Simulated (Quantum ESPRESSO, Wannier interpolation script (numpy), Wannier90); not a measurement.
# Spin Hall response of 1T TaSe2 monolayer, part 2 of 2

Wanted: a Wannier model of 1T TaSe2 monolayer with spin–orbit coupling and its spin Hall conductivity.

Quantum ESPRESSO and Wannier90; PBE, plane waves, spinors with spin–orbit coupling; Wannier interpolation.

So far. Step 3 (Relaxation): Over 8 geometries the lattice constant goes from 3.524 to 3.498 Å and the thickness between the outer atoms from 3.28 to 3.31 Å; the total force ends at 0.0023 eV/Å. Step 4 (Self-consistent run): The run, held to time reversal, converged; its Fermi energy lies at 1.77 eV on this program's zero.

## 8. Wannier90

Level of this step: PBE plane-wave DFT on spinors with spin-orbit coupling, PseudoDojo norm-conserving fully relativistic potentials; Wannier functions (Wannier90).

Wannier90 first disentangles the subspace, then fixes the gauge.

Input file w.win:

```
num_wann = 28
num_bands = 94
exclude_bands = 1-28
dis_win_max = 22.02
dis_froz_max = 4.77
dis_num_iter = 200
dis_conv_tol = 1e-7
dis_mix_ratio = 0.8
num_iter = 200
conv_tol = 1e-6
conv_window = 4
num_print_cycles = 50
guiding_centres = true
spinors = true
spn_formatted = true
write_u_matrices = true
begin projections
f=0.000000,-0.000000,0.500000:s;d
f=0.333333,0.666667,0.601237:s;p
f=0.666667,0.333333,0.398763:s;p
end projections
begin unit_cell_cart
ang
 3.49756760 0.00000000 0.00000000
 -1.74878380 3.02898239 0.00000000
 0.00000000 0.00000000 16.35000000
end unit_cell_cart
begin atoms_frac
Ta 0.00000000 -0.00000000 0.50000000
Se 0.33333333 0.66666667 0.60123714
Se 0.66666667 0.33333333 0.39876286
end atoms_frac
mp_grid = 5 5 1
begin kpoints
 0.0000000000 0.0000000000 0.0000000000
 0.0000000000 0.2000000000 0.0000000000
 0.0000000000 0.4000000000 0.0000000000
 ... (the rest of the uniform mesh)
end kpoints
```

The run is started by

```sh
> OMP_NUM_THREADS=1 mpirun -n 4 wannier90.x w > wannier90.out
```

Output:

```text
[excerpt: banners, tables of k-points and intermediate centres left out]
                                    SYSTEM
                                    ------
                              Lattice Vectors (Ang)
                    a_1     3.497568   0.000000   0.000000
                    a_2    -1.748784   3.028982   0.000000
                    a_3     0.000000   0.000000  16.350000
                   Unit Cell Volume:     173.21306  (Ang^3)
                        Reciprocal-Space Vectors (Ang^-1)
                    b_1     1.796444   1.037178  -0.000000
                    b_2     0.000000   2.074355   0.000000
                    b_3     0.000000  -0.000000   0.384293
 *----------------------------------------------------------------------------*
 |   Site       Fractional Coordinate          Cartesian Coordinate (Ang)     |
 +----------------------------------------------------------------------------+
 | ta   1   0.00000   0.00000   0.50000   |    0.00000   0.00000   8.17500    |
 | se   1   0.33333   0.66667   0.60124   |   -0.00000   2.01932   9.83023    |
 | se   2   0.66667   0.33333   0.39876   |    1.74878   1.00966   6.51977    |
 *----------------------------------------------------------------------------*
                                ------------
                                K-POINT GRID
                                ------------
             Grid size =  5 x  5 x  1      Total points =   25
 *---------------------------------- MAIN ------------------------------------*
 |  Number of Wannier Functions               :                28             |
 |  Number of Objective Wannier Functions     :                28             |
[... cut ...]
[... further iterations ...]
    100    -0.213E-02     0.0923754819       45.8115817199       1.65  <-- CONV
    150    -0.307E-03     0.0250170426       45.7653323402       1.97  <-- CONV
    200    -0.513E-03     0.0292536303       45.7442906993       2.28  <-- CONV
 Final State
  WF centre and spread    1  ( -0.000000,  0.000000, -8.175000 )     2.28913657
  WF centre and spread    2  (  0.000000, -0.000000,  8.175000 )     2.28913657
  WF centre and spread    3  ( -0.000000,  0.000000, -8.175000 )     2.04206161
  WF centre and spread    4  (  0.000000, -0.000000,  8.175000 )     2.04206161
  WF centre and spread    5  ( -0.000000,  0.000000, -8.175000 )     1.75389945
  WF centre and spread    6  (  0.000000, -0.000000, -8.175000 )     1.75389945
  WF centre and spread    7  ( -0.000000,  0.000000, -8.175000 )     1.74809090
  WF centre and spread    8  (  0.000000, -0.000000,  8.175000 )     1.74809090
  WF centre and spread    9  ( -0.000000,  0.000000, -8.175000 )     2.08758654
  WF centre and spread   10  (  0.000000, -0.000000,  8.175000 )     2.08758654
  WF centre and spread   11  (  0.000000,  0.000000, -8.175000 )     1.89976100
  WF centre and spread   12  ( -0.000000, -0.000000,  8.175000 )     1.89976099
  WF centre and spread   13  ( -0.292741,  1.782601, -6.864051 )     1.38775602
  WF centre and spread   14  ( -0.292741,  1.782601, -6.864051 )     1.38775596
  WF centre and spread   15  ( -0.160347,  1.893311, -6.021749 )     1.39087446
  WF centre and spread   16  ( -0.160347,  1.893312, -6.021749 )     1.39087451
  WF centre and spread   17  (  0.492733,  1.871250, -6.589543 )     1.37462546
  WF centre and spread   18  (  0.492733,  1.871249, -6.589543 )     1.37462545
  WF centre and spread   19  ( -0.035587,  2.533836, -6.594333 )     1.37254870
  WF centre and spread   20  ( -0.035587,  2.533836, -6.594333 )     1.37254870
  WF centre and spread   21  (  2.041525,  1.246381,  6.864051 )     1.38775594
  WF centre and spread   22  (  2.041525,  1.246381,  6.864051 )     1.38775601
  WF centre and spread   23  (  1.909130,  1.135671,  6.021749 )     1.39087453
  WF centre and spread   24  (  1.909131,  1.135671,  6.021749 )     1.39087448
  WF centre and spread   25  (  1.256051,  1.157733,  6.589543 )     1.37462545
  WF centre and spread   26  (  1.256051,  1.157733,  6.589543 )     1.37462546
  WF centre and spread   27  (  1.784370,  0.495146,  6.594333 )     1.37254871
  WF centre and spread   28  (  1.784371,  0.495146,  6.594333 )     1.37254871
  Sum of centres and spreads ( 13.990270, 24.231859,-16.350000 )    45.74429068
         Spreads (Ang^2)       Omega I      =    39.348488150
        ================       Omega D      =     0.042555196
                               Omega OD     =     6.353247353
    Final Spread (Ang^2)       Omega Total  =    45.744290699
 Writing checkpoint file w.chk... done
 *---------------------------------------------------------------------------*
 |                               PLOTTING                                    |
 *---------------------------------------------------------------------------*
 *===========================================================================*
 *===========================================================================*
 All done: wannier90 exiting
```

Read from the output:

```
gauge-invariant spread : 39.35 Å²
diagonal spread        : 0.04256 Å²
off-diagonal spread    : 6.353 Å²
total spread           : 45.74 Å²
```

## 9. Check of the interpolation

Before any sum the model is held against the path.

Input file w.win:

```
(the same file with)
geninterp = true
```

The run is started by

```sh
> OMP_NUM_THREADS=1 postw90.x w > geninterp.out
```

Output:

```text
[excerpt: banners, tables of k-points and intermediate centres left out]
                                    SYSTEM
                                    ------
                              Lattice Vectors (Ang)
                    a_1     3.497568   0.000000   0.000000
                    a_2    -1.748784   3.028982   0.000000
                    a_3     0.000000   0.000000  16.350000
                   Unit Cell Volume:     173.21306  (Ang^3)
                        Reciprocal-Space Vectors (Ang^-1)
                    b_1     1.796444   1.037178  -0.000000
                    b_2     0.000000   2.074355   0.000000
                    b_3     0.000000  -0.000000   0.384293
 *----------------------------------------------------------------------------*
 |   Site       Fractional Coordinate          Cartesian Coordinate (Ang)     |
 +----------------------------------------------------------------------------+
 | ta   1   0.00000   0.00000   0.50000   |    0.00000   0.00000   8.17500    |
 | se   1   0.33333   0.66667   0.60124   |   -0.00000   2.01932   9.83023    |
 | se   2   0.66667   0.33333   0.39876   |    1.74878   1.00966   6.51977    |
 *----------------------------------------------------------------------------*
 *-------------------------------- POSTW90 -----------------------------------*
 |  Number of Wannier Functions               :                28             |
 |  Number of electrons per state             :                 1             |
 |  Scissor shift applied to conduction bands :             0.000             |
 |  Number of valence bands                   :       not defined             |
 |  Fermi energy (eV)                         :             0.000             |
 |  Output verbosity (1=low, 5=high)          :                 1             |
[... cut ...]
 *----------------------------------------------------------------------------*
 *----------------------------------------------------------------------------*
 *------------------------Generic Band Interpolation--------------------------*
 |  Compute Properties at given k-points      :                 T             |
 |  Calculate band gradients                  :                 F             |
 |  Write data into a single file             :                 T             |
 *----------------------------------------------------------------------------*
 *---------------------------------- K-MESH ----------------------------------*
 +----------------------------------------------------------------------------+
 |                    Distance to Nearest-Neighbour Shells                    |
 |                    ------------------------------------                    |
 |          Shell             Distance (Ang^-1)          Multiplicity         |
 |          -----             -----------------          ------------         |
 +----------------------------------------------------------------------------+
 | The b-vectors are chosen automatically                                     |
 | The following shells are used:                       1,  2                 |
 +----------------------------------------------------------------------------+
 |                        Shell   # Nearest-Neighbours                        |
 |                        -----   --------------------                        |
 |                          1               2                                 |
 |                          2               6                                 |
 +----------------------------------------------------------------------------+
 | Completeness relation is fully satisfied [Eq. (B1), PRB 56, 12847 (1997)]  |
 +----------------------------------------------------------------------------+
 |                  b_k Vectors (Ang^-1) and Weights (Ang^2)                  |
 |                  ----------------------------------------                  |
 |            No.         b_k(x)      b_k(y)      b_k(z)        w_b           |
 |            ---        --------------------------------     --------        |
 +----------------------------------------------------------------------------+
 |                           b_k Directions (Ang^-1)                          |
 |                           -----------------------                          |
 |            No.           x           y           z                         |
 |            ---        --------------------------------                     |
 +----------------------------------------------------------------------------+
 Reading restart information from file w.chk :
 written on   at 23:40:39 ... done
 *---------------------------------------------------------------------------*
 |                      Generic Band Interpolation routines                  |
 *---------------------------------------------------------------------------*
 |                                All done.                                  |
 *---------------------------------------------------------------------------*
 *===========================================================================*
 *===========================================================================*
 All done: postw90 exiting
```

Wannier model against the run's bands. The electronic bands at the labelled points (eV, zero at the Fermi level; # counts the bands kept):

| point | #9 | #10 | #11 | #12 | #13 | #14 | #15 | #16 |
| --- | --- | --- | --- | --- | --- | --- | --- | --- |
| Γ | -0.35 | -0.35 | -0.06 | -0.06 | 0.01 | 0.01 | 0.17 | 0.17 |
| M | -2.59 | -2.59 | -1.49 | -1.49 | -1.06 | -1.06 | 1.97 | 1.97 |
| K | -3.42 | -3.42 | -3.39 | -3.39 | 1.32 | 1.32 | 1.36 | 1.36 |
| Γ | -0.35 | -0.35 | -0.06 | -0.06 | 0.01 | 0.01 | 0.17 | 0.17 |

The same for DFT:

| point | #9 | #10 | #11 | #12 | #13 | #14 | #15 | #16 |
| --- | --- | --- | --- | --- | --- | --- | --- | --- |
| Γ | -0.35 | -0.35 | -0.06 | -0.06 | 0.01 | 0.01 | 0.17 | 0.17 |
| M | -2.71 | -2.71 | -1.53 | -1.53 | -1.09 | -1.09 | 2.07 | 2.07 |
| K | -3.34 | -3.34 | -3.34 | -3.34 | 1.24 | 1.24 | 1.29 | 1.29 |
| Γ | -0.35 | -0.35 | -0.06 | -0.06 | 0.01 | 0.01 | 0.17 | 0.17 |

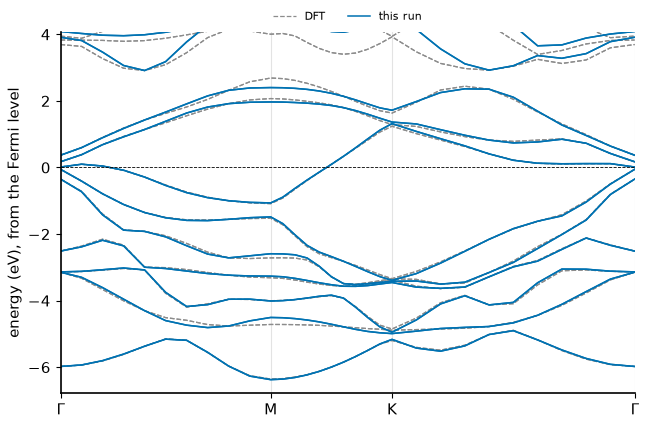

Electronic bands along the path; dashed: DFT.

Numbers from this step:

```
miss along the path near the Fermi energy, r.m.s.  : 0.0267 eV
miss along the path near the Fermi energy, largest : 0.0784 eV
```

## 10. Berry-phase sums

Now the model is summed over the zone. Several meshes show the convergence; the finer ones use the symmetry of the state to skip equivalent points.

A script takes Wannier90's subspace and gauge as they are, with no iterations of its own, and reads the exact spin matrices. Pairs of states closer than 0.02 eV are damped in the spin and orbital sums (the key broadening serves the optics alone). Meshes are rounded to multiples of the Wannier mesh, and the results are averaged over the point group, which imposes its zeros and equalities. The cell holds 16.4 Å along the normal, vacuum included. Logs give S/cm of that cell; tables and results give the sheet's conductance, and components with a current or field along the normal have no meaning.

Input file berry.in:

```
seed = w
model = wannier90
reduce_mesh = true
fermi_energy = 1.77046
temperature = 100
threads = 4
electrons = 17
meshes = 55 55 1  115 115 1  175 175 1
outer_window = -13.02 22.02
frozen_window = -13.02 4.77
broadening = 0.1
```

The run is started by

```sh
> python berry.py berry.in
```

Output:

```text
Wannier interpolation of Berry-phase quantities

 bands 94, functions 28, k-points 25 (5 5 1), neighbours 8
 states in the outer window: 82 to 92; frozen: 22 to 24
 subspace: Omega_I = 39.3485 A^2 [...]; least singular value of the projections 2.87e-01; [...]; share on the trial orbitals 0.9526
 total spread 45.7443 A^2
   n      centre (A)                     spread (A^2)
   1    0.0000    0.0000    8.1750     2.2891
   2    0.0000    0.0000    8.1750     2.2891
   3    0.0000    0.0000    8.1750     2.0421
   4    0.0000    0.0000    8.1750     2.0421
   5    0.0000    0.0000    8.1750     1.7539
   6    0.0000    0.0000    8.1750     1.7539
[...]
sums are averaged over 24 operations of the point group (12 with time reversal)
 Fermi level of the model for 17 electrons at 100 K: 1.7409 eV (-30 meV from the typed one)
 model ready after 1 s

 anomalous Hall conductivity at the Fermi level (S/cm)
   mesh            T = 0: yz          zx          xy    |  T: yz          zx          xy       seconds   points summed
   55   55    1          0.0         0.0         0.0  |         0.0         0.0         0.0       1.1      3025
  115  115    1          0.0         0.0         0.0  |         0.0         0.0         0.0       0.5      1400
  175  175    1          0.0         0.0         0.0  |         0.0         0.0         0.0       1.0      3000
 mesh 55 55 1: spin Hall z:xy x:yz y:zx    -155.3     -15.0     -11.7; orbital     -26.0      67.9     152.4; Nernst   0.000   0.000   0.000
 mesh 115 115 1: spin Hall z:xy x:yz y:zx    -168.8     -14.9     -10.9; orbital     -23.1      68.0     191.7; Nernst   0.000   0.000   0.000
 mesh 175 175 1: spin Hall z:xy x:yz y:zx    -166.9     -14.9     -11.0; orbital     -23.7      68.1     187.3; Nernst   0.000   0.000   0.000
 largest part removed by the averaging on the shifted mesh 55 55 1 (noise of model and mesh): ahc 0, shc 4, ohc 22

 at the Fermi level, T = 100 K: states below 17.000, density of states 1.698 /eV a cell
[...]
plasma energies xx yy zz (eV):    3.103    3.103    0.000
[...]
spin Hall conductivity ((hbar/e) S/cm); rows current, columns field
   x        69.3        0.0        0.0
             0.0      -69.3      -14.9
             0.0       11.0        0.0
   y         0.0      -69.3       14.9
           -69.3        0.0        0.0
           -11.0        0.0        0.0
   z         0.0     -166.9        0.0
           166.9        0.0        0.0
             0.0        0.0        0.0
 orbital (atom-centred) Hall conductivity ((hbar/e) S/cm); rows current, columns field
   x      -212.7        0.0        0.0
             0.0      212.7       68.1
             0.0     -187.3        0.0
   y         0.0      212.7      -68.1
           212.7        0.0        0.0
           187.3        0.0        0.0
   z         0.0      -23.7        0.0
            23.7        0.0        0.0
             0.0        0.0        0.0
[...]
done after 4 s
```

It took 4 s on 4 threads; peak memory 0.19 GiB; 12 s of CPU time.

Counting electrons on the dense mesh moves the Fermi energy by -30 meV from the typed one; the mesh and smearing of the self-consistent run and the miss of the model all enter. All sums of the script use the moved value.

The model follows the run's bands within 1.5 eV of the Fermi energy to 27 meV r.m.s. and 78 meV at worst, inside the 50 and 400 meV that were set as limits.

On the meshes from coarse to fine the spin Hall component z:xy at 100 K reads -0.655, -0.712 and -0.704 (hbar/e) e²/h. The last step changes it by about 1 %, so at the Fermi energy the sum has settled for this model.

T = 100 K, mesh [175, 175, 1]. Spin Hall conductivity, z:xy against shift of the Fermi energy, zero at the neutral filling:

| shift of the Fermi energy (eV) | spin Hall conductivity, z:xy ((hbar/e) e²/h) |
| --- | --- |
| -1.4 | 0.155 |
| -1.2 | 0.189 |
| -1.0 | 0.164 |
| -0.8 | 0.114 |
| -0.6 | 0.0720 |
| -0.4 | -0.08 |
| -0.2 | -0.35 |
| 0.0 | -0.704 |
| 0.2 | -0.67 |
| 0.4 | -0.358 |
| 0.6 | -0.415 |
| 0.8 | -0.489 |
| 1.0 | -0.654 |
| 1.2 | -0.633 |
| 1.4 | -0.426 |

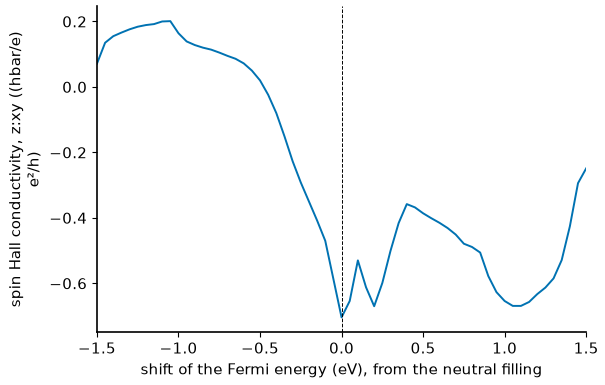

Spin Hall conductivity, z:xy, plotted against shift of the Fermi energy.

## 11. By hand

The log gives -166.9 (ħ/e) × S/cm for a cell 16.35 Å high. A sheet's conductance is that value times the height: -166.9 S/cm × 16.35×10⁻⁸ cm = -2.729×10⁻⁵ S. One quantum is e²/h = 3.874×10⁻⁵ S, so the sheet carries -0.704 (ħ/e) × e²/h, whatever the vacuum.

## 12. Summary of results

* spin Hall conductivity z:xy (spin:current,field) at 100 K: -0.704 (hbar/e) e²/h
* Wannier functions: 28, miss along the path 27 meV r.m.s. near the Fermi energy

What this shows: The spin Hall conductivity z:xy is -0.704 (hbar/e) e²/h. Within ±1.0 eV this spin Hall component is largest in size, about -0.70, with the Fermi energy shifted by 0.00 eV, and it changes sign in that range; away from zero shift the mesh wasn't checked. Only the intrinsic part is computed; wherever there are carriers, scattering adds side-jump and skew parts of either sign.

[Logs and program files are shortened in this print: banners, set-up blocks, solver, clock and traceback lines can be left out without a mark of their own.]

[Logs are printed without paths, hosts, clocks, repeated set-up lines and the standing remarks that a program may print on its own settings, such as how far it seeks lower states.]

[Hosts, paths, dates, database ids (printed as entryN), source tags and the programs' standing remarks are cut or masked in the printed files.]

[Where a cell is said to come from a database of computed structures, the database is the Materials Project.]

[Lattice constants of own cells that a recipe calls measured were typed without a cited source.]

[This study's Quantum ESPRESSO runs used version 7.5.]
